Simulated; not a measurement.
# The crystal structure of TiSi

TiSi (space group I4̄2m, No. 121), a = 4.831 Å and c = 11.627 Å. This is the relaxed structure, by PBEsol.

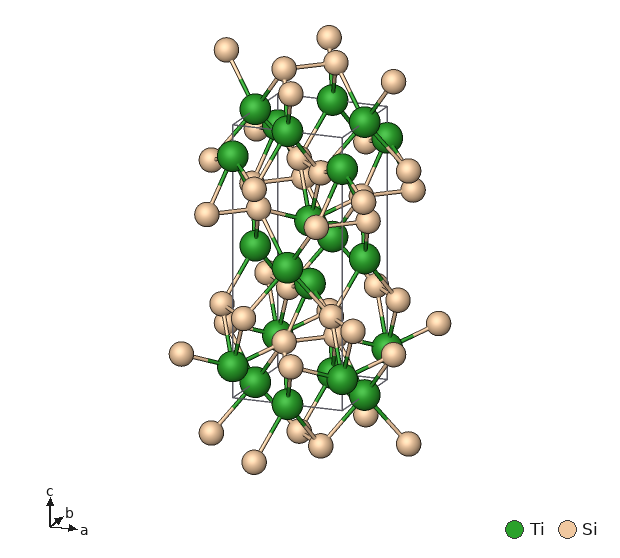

The frame is the conventional cell. Atoms beyond the cell are drawn where they complete the neighbours of those inside.

## Questions

1. How many Si atoms surround each Ti, and how far away?
2. And seen from Si: to which atoms is it bound?

## Answers

1. Four Si, 2.40–2.78 Å away.
2. To one Si and four Ti.

The structure was constructed for the calculation and doesn't come from an experiment.

Measured cost: 50 s on 4 threads of Arm Neoverse V2, shared host (cell relaxation, PBEsol, TiSi, 8 atoms, k-mesh 10×10×10, cutoff 420 eV).
